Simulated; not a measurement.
```sh
dft run in.yaml --threads 2 --pin off --events-out ev --progress --plain --max-ram 4352MiB
```

```yaml
crystal:
  periodic: [false, false, false]
  atoms:
    - {symbol: S, position_ang: [0.333950, 3.989902, -0.809922]}
    - {symbol: C, position_ang: [-0.054036, -0.686548, -0.001275]}
    - {symbol: Si, position_ang: [0.487324, 0.918036, 0.356941]}
    - {symbol: S, position_ang: [-0.239501, 2.212543, -1.166189]}
    - {symbol: H, position_ang: [0.173544, -1.552262, 0.614763]}
    - {symbol: H, position_ang: [1.296354, 1.487984, 1.444560]}
    - {symbol: H, position_ang: [-0.658303, -0.884666, -0.882427]}
basis:
  gaussian: {orbitals: def2-TZVPP}
total_charge: 1
hamiltonian: {xc: {name: B3LYP}, dispersion: d4}
```

Describe the molecule in this file.

It has 7 atoms: 1 carbon, 3 hydrogen, 2 sulfur and 1 silicon (CH3S2Si(+)). The point group is Cs. All atoms lie on one plane. Coordination: 1 C trigonal planar; 1 Si trigonal planar; 1 S bent.

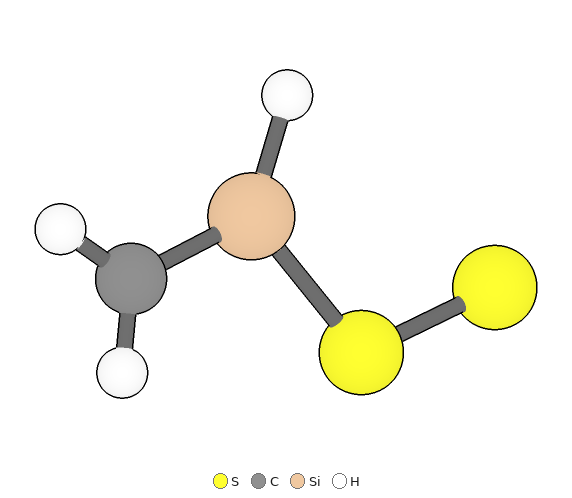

Cost: the B3LYP-D4/def2-TZVPP run behind this (7 atoms in its input) took 3.8 s of wall time on 2 threads of Arm Neoverse V1. The host was shared, and the program was a development build.
